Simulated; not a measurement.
## Run report: SnH2Cl4O, molecular dynamics (part 1 of 3)

System: SnH2Cl4O.
Method: RKS PBE/def2-SVP.

It belongs to a series of runs on one base structure; here: dynamics from the highest image of the converged band. Figures and captions count atoms from 1; the log counts them from 0 in places.

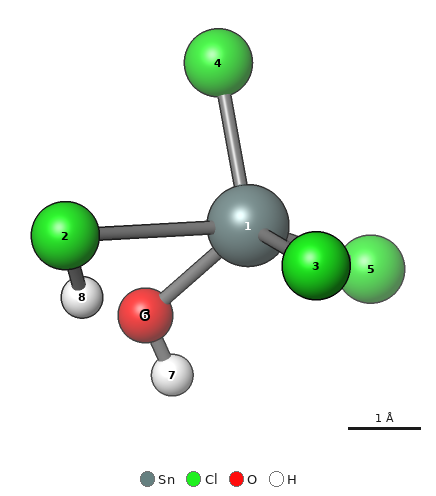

Figure 1. The starting structure (ball-and-stick view, seen at a tilt; atoms are numbered from 1 in the order of the input). Sticks mark near contacts.

Input file
```yaml
crystal:
  periodic: [false, false, false]
  atoms:
    - { symbol: Sn, position_ang: [-0.44032, 0.044412, -0.273765] }
    - { symbol: Cl, position_ang: [-0.285782, 1.008689, 2.456924] }
    - { symbol: Cl, position_ang: [1.724508, -0.789464, 0.093061] }
    - { symbol: Cl, position_ang: [-0.620651, 2.265909, -0.987439] }
    - { symbol: Cl, position_ang: [-1.184235, -1.261825, -2.103204] }
    - { symbol: O, position_ang: [-1.963061, -0.534593, 0.998989] }
    - { symbol: H, position_ang: [-2.260577, -1.457312, 0.853376] }
    - { symbol: H, position_ang: [-1.313482, 0.094485, 2.104657] }
basis:
  gaussian: { orbitals: def2-SVP }
hamiltonian:
  xc: pbe
md:
  timestep: 0.5
  n_steps: 200
  ensemble: nve
  temperature: 100.0
  initial_velocities: maxwell_boltzmann
  seed: 6760
```

Run as:
```bash
dft run input.yaml --threads 4 --pin off --max-ram 5120MiB --backend cpu --events-out ev --progress --plain --runs-dir out
```

Output
```
Engine: dft, x86_64-unknown-linux-gnu
Functional definition: PBE
  parameter kappa = 0.804
  parameter beta = 0.06672455060314922
  exchange = pbe_x(kappa = kappa, mu = beta*pi^2/3)
  correlation = pbe_c(beta = beta)
1330 factors; their error is unknown
mean field evaluation 1: about -57959.6342 eV, gradient 5.6e1 eV
mean field evaluation 2: about -57882.6411 eV, gradient 1.7e2 eV
mean field evaluation 4: about -57964.9462 eV, gradient 1.6e1 eV
mean field evaluation 8: about -57965.6437 eV, gradient 2.7e-1 eV
mean field evaluation 16: about -57965.5851 eV, gradient 5.8e-4 eV
mean field -57965.58509186 eV, -2130.1959616412 hartree, gradient 6.5e-5 eV, S^2 0.000000; 0 other end points of the search recorded, 0 dependent functions left out
the calculation of the forces begins
reference -57965.58512829 eV, -2130.1959629800 hartree; 50, 50 occupied and 72, 72 virtual orbitals, 1330 factors
md step     0: t =     0.00 fs  T =   100.0 K  F+E_penalty+E_count = -57965.58509186 eV  E_kin = 0.077556 eV  conserved = -57965.50753586 eV  (28 SCF iters)
these checks for a lower state are left out or cut short: starts, cluster_reference, orbital_swaps, neighbouring_geometries, increment
1330 factors; their error is unknown
mean field -57965.58500990 eV, -2130.1959586292 hartree, gradient 1.3e-5 eV, S^2 0.000000; 0 other end points of the search recorded, 0 dependent functions left out
the calculation of the forces begins
reference -57965.58504633 eV, -2130.1959599680 hartree; 50, 50 occupied and 72, 72 virtual orbitals, 1330 factors
md step     1: t =     0.50 fs  T =    99.9 K  F+E_penalty+E_count = -57965.58500990 eV  E_kin = 0.077475 eV  conserved = -57965.50753488 eV  (23 SCF iters)
[... from here on the SCF iterations and repeated set-up lines of each step are left out, up to the last step ...]
md step     2: t =     1.00 fs  T =    99.6 K  F+E_penalty+E_count = -57965.58477318 eV  E_kin = 0.077240 eV  conserved = -57965.50753306 eV  (23 SCF iters)
md step     3: t =     1.50 fs  T =    99.1 K  F+E_penalty+E_count = -57965.58440811 eV  E_kin = 0.076877 eV  conserved = -57965.50753139 eV  (23 SCF iters)
md step     4: t =     2.00 fs  T =    98.5 K  F+E_penalty+E_count = -57965.58394265 eV  E_kin = 0.076413 eV  conserved = -57965.50752997 eV  (23 SCF iters)
md step     5: t =     2.50 fs  T =    97.8 K  F+E_penalty+E_count = -57965.58339919 eV  E_kin = 0.075870 eV  conserved = -57965.50752925 eV  (23 SCF iters)
md step     6: t =     3.00 fs  T =    97.0 K  F+E_penalty+E_count = -57965.58278968 eV  E_kin = 0.075261 eV  conserved = -57965.50752912 eV  (23 SCF iters)
md step     7: t =     3.50 fs  T =    96.2 K  F+E_penalty+E_count = -57965.58211771 eV  E_kin = 0.074589 eV  conserved = -57965.50752912 eV  (23 SCF iters)
md step     8: t =     4.00 fs  T =    95.2 K  F+E_penalty+E_count = -57965.58138503 eV  E_kin = 0.073856 eV  conserved = -57965.50752875 eV  (23 SCF iters)
md step     9: t =     4.50 fs  T =    94.2 K  F+E_penalty+E_count = -57965.58059889 eV  E_kin = 0.073071 eV  conserved = -57965.50752766 eV  (23 SCF iters)
md step    10: t =     5.00 fs  T =    93.2 K  F+E_penalty+E_count = -57965.57977656 eV  E_kin = 0.072250 eV  conserved = -57965.50752611 eV  (23 SCF iters)
md step    11: t =     5.50 fs  T =    92.1 K  F+E_penalty+E_count = -57965.57894341 eV  E_kin = 0.071419 eV  conserved = -57965.50752440 eV  (23 SCF iters)
md step    12: t =     6.00 fs  T =    91.0 K  F+E_penalty+E_count = -57965.57812698 eV  E_kin = 0.070604 eV  conserved = -57965.50752311 eV  (24 SCF iters)
md step    13: t =     6.50 fs  T =    90.0 K  F+E_penalty+E_count = -57965.57734810 eV  E_kin = 0.069825 eV  conserved = -57965.50752268 eV  (24 SCF iters)
md step    14: t =     7.00 fs  T =    89.1 K  F+E_penalty+E_count = -57965.57661378 eV  E_kin = 0.069091 eV  conserved = -57965.50752325 eV  (24 SCF iters)
md step    15: t =     7.50 fs  T =    88.2 K  F+E_penalty+E_count = -57965.57591493 eV  E_kin = 0.068390 eV  conserved = -57965.50752457 eV  (24 SCF iters)
md step    16: t =     8.00 fs  T =    87.3 K  F+E_penalty+E_count = -57965.57523011 eV  E_kin = 0.067704 eV  conserved = -57965.50752614 eV  (24 SCF iters)
md step    17: t =     8.50 fs  T =    86.4 K  F+E_penalty+E_count = -57965.57453389 eV  E_kin = 0.067007 eV  conserved = -57965.50752732 eV  (24 SCF iters)
md step    18: t =     9.00 fs  T =    85.5 K  F+E_penalty+E_count = -57965.57380680 eV  E_kin = 0.066279 eV  conserved = -57965.50752765 eV  (24 SCF iters)
md step    19: t =     9.50 fs  T =    84.5 K  F+E_penalty+E_count = -57965.57304249 eV  E_kin = 0.065515 eV  conserved = -57965.50752704 eV  (24 SCF iters)
md step    20: t =    10.00 fs  T =    83.5 K  F+E_penalty+E_count = -57965.57224928 eV  E_kin = 0.064723 eV  conserved = -57965.50752579 eV  (24 SCF iters)
md step    21: t =    10.50 fs  T =    82.4 K  F+E_penalty+E_count = -57965.57144548 eV  E_kin = 0.063921 eV  conserved = -57965.50752449 eV  (24 SCF iters)
md step    22: t =    11.00 fs  T =    81.4 K  F+E_penalty+E_count = -57965.57065069 eV  E_kin = 0.063127 eV  conserved = -57965.50752370 eV  (24 SCF iters)
md step    23: t =    11.50 fs  T =    80.4 K  F+E_penalty+E_count = -57965.56987726 eV  E_kin = 0.062354 eV  conserved = -57965.50752367 eV  (30 SCF iters)
md step    24: t =    12.00 fs  T =    79.4 K  F+E_penalty+E_count = -57965.56912612 eV  E_kin = 0.061602 eV  conserved = -57965.50752429 eV  (24 SCF iters)
md step    25: t =    12.50 fs  T =    78.5 K  F+E_penalty+E_count = -57965.56838847 eV  E_kin = 0.060863 eV  conserved = -57965.50752512 eV  (24 SCF iters)
md step    26: t =    13.00 fs  T =    77.5 K  F+E_penalty+E_count = -57965.56765234 eV  E_kin = 0.060127 eV  conserved = -57965.50752569 eV  (23 SCF iters)
md step    27: t =    13.50 fs  T =    76.6 K  F+E_penalty+E_count = -57965.56691022 eV  E_kin = 0.059385 eV  conserved = -57965.50752566 eV  (24 SCF iters)
md step    28: t =    14.00 fs  T =    75.6 K  F+E_penalty+E_count = -57965.56616399 eV  E_kin = 0.058639 eV  conserved = -57965.50752505 eV  (24 SCF iters)
md step    29: t =    14.50 fs  T =    74.7 K  F+E_penalty+E_count = -57965.56542418 eV  E_kin = 0.057900 eV  conserved = -57965.50752414 eV  (24 SCF iters)
md step    30: t =    15.00 fs  T =    73.7 K  F+E_penalty+E_count = -57965.56470474 eV  E_kin = 0.057181 eV  conserved = -57965.50752361 eV  (24 SCF iters)
md step    31: t =    15.50 fs  T =    72.8 K  F+E_penalty+E_count = -57965.56401439 eV  E_kin = 0.056491 eV  conserved = -57965.50752379 eV  (23 SCF iters)
md step    32: t =    16.00 fs  T =    72.0 K  F+E_penalty+E_count = -57965.56335035 eV  E_kin = 0.055826 eV  conserved = -57965.50752482 eV  (23 SCF iters)
md step    33: t =    16.50 fs  T =    71.1 K  F+E_penalty+E_count = -57965.56269629 eV  E_kin = 0.055170 eV  conserved = -57965.50752644 eV  (23 SCF iters)
md step    34: t =    17.00 fs  T =    70.3 K  F+E_penalty+E_count = -57965.56202616 eV  E_kin = 0.054498 eV  conserved = -57965.50752812 eV  (23 SCF iters)
md step    35: t =    17.50 fs  T =    69.3 K  F+E_penalty+E_count = -57965.56131273 eV  E_kin = 0.053784 eV  conserved = -57965.50752917 eV  (23 SCF iters)
md step    36: t =    18.00 fs  T =    68.3 K  F+E_penalty+E_count = -57965.56053773 eV  E_kin = 0.053008 eV  conserved = -57965.50752934 eV  (23 SCF iters)
md step    37: t =    18.50 fs  T =    67.3 K  F+E_penalty+E_count = -57965.55969832 eV  E_kin = 0.052170 eV  conserved = -57965.50752831 eV  (23 SCF iters)
md step    38: t =    19.00 fs  T =    66.1 K  F+E_penalty+E_count = -57965.55880923 eV  E_kin = 0.051283 eV  conserved = -57965.50752652 eV  (23 SCF iters)
md step    39: t =    19.50 fs  T =    65.0 K  F+E_penalty+E_count = -57965.55789742 eV  E_kin = 0.050373 eV  conserved = -57965.50752454 eV  (23 SCF iters)
md step    40: t =    20.00 fs  T =    63.8 K  F+E_penalty+E_count = -57965.55699299 eV  E_kin = 0.049470 eV  conserved = -57965.50752299 eV  (23 SCF iters)
md step    41: t =    20.50 fs  T =    62.7 K  F+E_penalty+E_count = -57965.55612009 eV  E_kin = 0.048598 eV  conserved = -57965.50752217 eV  (23 SCF iters)
md step    42: t =    21.00 fs  T =    61.6 K  F+E_penalty+E_count = -57965.55529182 eV  E_kin = 0.047770 eV  conserved = -57965.50752202 eV  (23 SCF iters)
md step    43: t =    21.50 fs  T =    60.6 K  F+E_penalty+E_count = -57965.55451124 eV  E_kin = 0.046989 eV  conserved = -57965.50752215 eV  (23 SCF iters)
md step    44: t =    22.00 fs  T =    59.6 K  F+E_penalty+E_count = -57965.55377745 eV  E_kin = 0.046255 eV  conserved = -57965.50752204 eV  (23 SCF iters)
md step    45: t =    22.50 fs  T =    58.8 K  F+E_penalty+E_count = -57965.55309311 eV  E_kin = 0.045572 eV  conserved = -57965.50752138 eV  (23 SCF iters)
md step    46: t =    23.00 fs  T =    58.0 K  F+E_penalty+E_count = -57965.55246953 eV  E_kin = 0.044949 eV  conserved = -57965.50752017 eV  (23 SCF iters)
md step    47: t =    23.50 fs  T =    57.3 K  F+E_penalty+E_count = -57965.55192635 eV  E_kin = 0.044408 eV  conserved = -57965.50751876 eV  (23 SCF iters)
md step    48: t =    24.00 fs  T =    56.7 K  F+E_penalty+E_count = -57965.55148595 eV  E_kin = 0.043968 eV  conserved = -57965.50751771 eV  (23 SCF iters)
md step    49: t =    24.50 fs  T =    56.3 K  F+E_penalty+E_count = -57965.55116493 eV  E_kin = 0.043647 eV  conserved = -57965.50751751 eV  (29 SCF iters)
md step    50: t =    25.00 fs  T =    56.0 K  F+E_penalty+E_count = -57965.55096642 eV  E_kin = 0.043448 eV  conserved = -57965.50751837 eV  (23 SCF iters)
md step    51: t =    25.50 fs  T =    55.9 K  F+E_penalty+E_count = -57965.55087666 eV  E_kin = 0.043357 eV  conserved = -57965.50752016 eV  (23 SCF iters)
md step    52: t =    26.00 fs  T =    55.9 K  F+E_penalty+E_count = -57965.55086733 eV  E_kin = 0.043345 eV  conserved = -57965.50752239 eV  (23 SCF iters)
md step    53: t =    26.50 fs  T =    55.9 K  F+E_penalty+E_count = -57965.55090295 eV  E_kin = 0.043378 eV  conserved = -57965.50752448 eV  (23 SCF iters)
md step    54: t =    27.00 fs  T =    56.0 K  F+E_penalty+E_count = -57965.55095027 eV  E_kin = 0.043424 eV  conserved = -57965.50752593 eV  (23 SCF iters)
md step    55: t =    27.50 fs  T =    56.0 K  F+E_penalty+E_count = -57965.55098592 eV  E_kin = 0.043459 eV  conserved = -57965.50752657 eV  (23 SCF iters)
md step    56: t =    28.00 fs  T =    56.1 K  F+E_penalty+E_count = -57965.55099915 eV  E_kin = 0.043473 eV  conserved = -57965.50752661 eV  (24 SCF iters)
md step    57: t =    28.50 fs  T =    56.0 K  F+E_penalty+E_count = -57965.55098864 eV  E_kin = 0.043462 eV  conserved = -57965.50752652 eV  (24 SCF iters)
md step    58: t =    29.00 fs  T =    56.0 K  F+E_penalty+E_count = -57965.55095541 eV  E_kin = 0.043429 eV  conserved = -57965.50752677 eV  (24 SCF iters)
md step    59: t =    29.50 fs  T =    55.9 K  F+E_penalty+E_count = -57965.55089547 eV  E_kin = 0.043368 eV  conserved = -57965.50752758 eV  (24 SCF iters)
md step    60: t =    30.00 fs  T =    55.8 K  F+E_penalty+E_count = -57965.55079643 eV  E_kin = 0.043268 eV  conserved = -57965.50752879 eV  (24 SCF iters)
md step    61: t =    30.50 fs  T =    55.6 K  F+E_penalty+E_count = -57965.55063993 eV  E_kin = 0.043110 eV  conserved = -57965.50752992 eV  (24 SCF iters)
md step    62: t =    31.00 fs  T =    55.3 K  F+E_penalty+E_count = -57965.55040901 eV  E_kin = 0.042879 eV  conserved = -57965.50753041 eV  (24 SCF iters)
md step    63: t =    31.50 fs  T =    54.9 K  F+E_penalty+E_count = -57965.55009675 eV  E_kin = 0.042567 eV  conserved = -57965.50752988 eV  (24 SCF iters)
md step    64: t =    32.00 fs  T =    54.4 K  F+E_penalty+E_count = -57965.54971186 eV  E_kin = 0.042183 eV  conserved = -57965.50752837 eV  (24 SCF iters)
md step    65: t =    32.50 fs  T =    53.8 K  F+E_penalty+E_count = -57965.54927837 eV  E_kin = 0.041752 eV  conserved = -57965.50752629 eV  (23 SCF iters)
md step    66: t =    33.00 fs  T =    53.3 K  F+E_penalty+E_count = -57965.54882910 eV  E_kin = 0.041305 eV  conserved = -57965.50752427 eV  (23 SCF iters)
md step    67: t =    33.50 fs  T =    52.7 K  F+E_penalty+E_count = -57965.54839557 eV  E_kin = 0.040873 eV  conserved = -57965.50752295 eV  (23 SCF iters)
md step    68: t =    34.00 fs  T =    52.2 K  F+E_penalty+E_count = -57965.54799846 eV  E_kin = 0.040476 eV  conserved = -57965.50752265 eV  (23 SCF iters)
md step    69: t =    34.50 fs  T =    51.7 K  F+E_penalty+E_count = -57965.54764234 eV  E_kin = 0.040119 eV  conserved = -57965.50752332 eV  (23 SCF iters)
md step    70: t =    35.00 fs  T =    51.3 K  F+E_penalty+E_count = -57965.54731673 eV  E_kin = 0.039792 eV  conserved = -57965.50752453 eV  (23 SCF iters)
md step    71: t =    35.50 fs  T =    50.9 K  F+E_penalty+E_count = -57965.54700282 eV  E_kin = 0.039477 eV  conserved = -57965.50752567 eV  (23 SCF iters)
md step    72: t =    36.00 fs  T =    50.5 K  F+E_penalty+E_count = -57965.54668284 eV  E_kin = 0.039157 eV  conserved = -57965.50752623 eV  (23 SCF iters)
md step    73: t =    36.50 fs  T =    50.1 K  F+E_penalty+E_count = -57965.54634800 eV  E_kin = 0.038822 eV  conserved = -57965.50752602 eV  (22 SCF iters)
md step    74: t =    37.00 fs  T =    49.6 K  F+E_penalty+E_count = -57965.54600150 eV  E_kin = 0.038476 eV  conserved = -57965.50752523 eV  (29 SCF iters)
md step    75: t =    37.50 fs  T =    49.2 K  F+E_penalty+E_count = -57965.54565562 eV  E_kin = 0.038131 eV  conserved = -57965.50752432 eV  (22 SCF iters)
md step    76: t =    38.00 fs  T =    48.7 K  F+E_penalty+E_count = -57965.54532436 eV  E_kin = 0.037801 eV  conserved = -57965.50752374 eV  (20 SCF iters)
md step    77: t =    38.50 fs  T =    48.3 K  F+E_penalty+E_count = -57965.54501605 eV  E_kin = 0.037492 eV  conserved = -57965.50752387 eV  (20 SCF iters)
md step    78: t =    39.00 fs  T =    48.0 K  F+E_penalty+E_count = -57965.54472917 eV  E_kin = 0.037205 eV  conserved = -57965.50752449 eV  (20 SCF iters)
md step    79: t =    39.50 fs  T =    47.6 K  F+E_penalty+E_count = -57965.54445457 eV  E_kin = 0.036929 eV  conserved = -57965.50752517 eV  (20 SCF iters)
md step    80: t =    40.00 fs  T =    47.3 K  F+E_penalty+E_count = -57965.54418241 eV  E_kin = 0.036657 eV  conserved = -57965.50752537 eV  (20 SCF iters)
md step    81: t =    40.50 fs  T =    46.9 K  F+E_penalty+E_count = -57965.54391039 eV  E_kin = 0.036386 eV  conserved = -57965.50752475 eV  (20 SCF iters)
md step    82: t =    41.00 fs  T =    46.6 K  F+E_penalty+E_count = -57965.54364883 eV  E_kin = 0.036126 eV  conserved = -57965.50752318 eV  (23 SCF iters)
md step    83: t =    41.50 fs  T =    46.3 K  F+E_penalty+E_count = -57965.54342079 eV  E_kin = 0.035899 eV  conserved = -57965.50752151 eV  (23 SCF iters)
md step    84: t =    42.00 fs  T =    46.1 K  F+E_penalty+E_count = -57965.54325404 eV  E_kin = 0.035734 eV  conserved = -57965.50752000 eV  (23 SCF iters)
md step    85: t =    42.50 fs  T =    46.0 K  F+E_penalty+E_count = -57965.54317243 eV  E_kin = 0.035653 eV  conserved = -57965.50751936 eV  (23 SCF iters)
md step    86: t =    43.00 fs  T =    46.0 K  F+E_penalty+E_count = -57965.54318605 eV  E_kin = 0.035666 eV  conserved = -57965.50751990 eV  (23 SCF iters)
md step    87: t =    43.50 fs  T =    46.1 K  F+E_penalty+E_count = -57965.54328647 eV  E_kin = 0.035765 eV  conserved = -57965.50752150 eV  (23 SCF iters)
md step    88: t =    44.00 fs  T =    46.3 K  F+E_penalty+E_count = -57965.54344843 eV  E_kin = 0.035925 eV  conserved = -57965.50752372 eV  (23 SCF iters)
md step    89: t =    44.50 fs  T =    46.6 K  F+E_penalty+E_count = -57965.54363687 eV  E_kin = 0.036111 eV  conserved = -57965.50752591 eV  (23 SCF iters)
md step    90: t =    45.00 fs  T =    46.8 K  F+E_penalty+E_count = -57965.54381681 eV  E_kin = 0.036289 eV  conserved = -57965.50752756 eV  (23 SCF iters)
md step    91: t =    45.50 fs  T =    47.0 K  F+E_penalty+E_count = -57965.54396171 eV  E_kin = 0.036433 eV  conserved = -57965.50752843 eV  (23 SCF iters)
md step    92: t =    46.00 fs  T =    47.1 K  F+E_penalty+E_count = -57965.54405719 eV  E_kin = 0.036529 eV  conserved = -57965.50752865 eV  (24 SCF iters)
md step    93: t =    46.50 fs  T =    47.2 K  F+E_penalty+E_count = -57965.54409885 eV  E_kin = 0.036570 eV  conserved = -57965.50752866 eV  (24 SCF iters)
md step    94: t =    47.00 fs  T =    47.1 K  F+E_penalty+E_count = -57965.54408606 eV  E_kin = 0.036557 eV  conserved = -57965.50752893 eV  (24 SCF iters)
md step    95: t =    47.50 fs  T =    47.0 K  F+E_penalty+E_count = -57965.54401508 eV  E_kin = 0.036486 eV  conserved = -57965.50752958 eV  (24 SCF iters)
md step    96: t =    48.00 fs  T =    46.9 K  F+E_penalty+E_count = -57965.54387634 eV  E_kin = 0.036346 eV  conserved = -57965.50753048 eV  (24 SCF iters)
md step    97: t =    48.50 fs  T =    46.6 K  F+E_penalty+E_count = -57965.54365667 eV  E_kin = 0.036125 eV  conserved = -57965.50753118 eV  (24 SCF iters)
md step    98: t =    49.00 fs  T =    46.2 K  F+E_penalty+E_count = -57965.54334634 eV  E_kin = 0.035815 eV  conserved = -57965.50753114 eV  (24 SCF iters)
md step    99: t =    49.50 fs  T =    45.7 K  F+E_penalty+E_count = -57965.54294707 eV  E_kin = 0.035417 eV  conserved = -57965.50753010 eV  (24 SCF iters)
md step   100: t =    50.00 fs  T =    45.1 K  F+E_penalty+E_count = -57965.54247648 eV  E_kin = 0.034948 eV  conserved = -57965.50752814 eV  (28 SCF iters)
md step   101: t =    50.50 fs  T =    44.4 K  F+E_penalty+E_count = -57965.54196666 eV  E_kin = 0.034441 eV  conserved = -57965.50752572 eV  (24 SCF iters)
md step   102: t =    51.00 fs  T =    43.8 K  F+E_penalty+E_count = -57965.54145660 eV  E_kin = 0.033933 eV  conserved = -57965.50752354 eV  (24 SCF iters)
md step   103: t =    51.50 fs  T =    43.1 K  F+E_penalty+E_count = -57965.54098126 eV  E_kin = 0.033459 eV  conserved = -57965.50752226 eV  (23 SCF iters)
md step   104: t =    52.00 fs  T =    42.6 K  F+E_penalty+E_count = -57965.54056145 eV  E_kin = 0.033039 eV  conserved = -57965.50752218 eV  (23 SCF iters)
md step   105: t =    52.50 fs  T =    42.1 K  F+E_penalty+E_count = -57965.54019866 eV  E_kin = 0.032675 eV  conserved = -57965.50752322 eV  (22 SCF iters)
md step   106: t =    53.00 fs  T =    41.7 K  F+E_penalty+E_count = -57965.53987655 eV  E_kin = 0.032352 eV  conserved = -57965.50752497 eV  (22 SCF iters)
md step   107: t =    53.50 fs  T =    41.3 K  F+E_penalty+E_count = -57965.53956816 eV  E_kin = 0.032042 eV  conserved = -57965.50752664 eV  (23 SCF iters)
md step   108: t =    54.00 fs  T =    40.9 K  F+E_penalty+E_count = -57965.53924684 eV  E_kin = 0.031719 eV  conserved = -57965.50752770 eV  (23 SCF iters)
```

Cost: the PBE/def2-SVP dynamics run behind this (8 atoms in its input) needed 2.7 min of wall time on 4 threads of Intel Xeon 6975P-C (Granite Rapids), with a peak memory of 0.2 GiB. The host was shared, so the time is rough. The program was a development build.
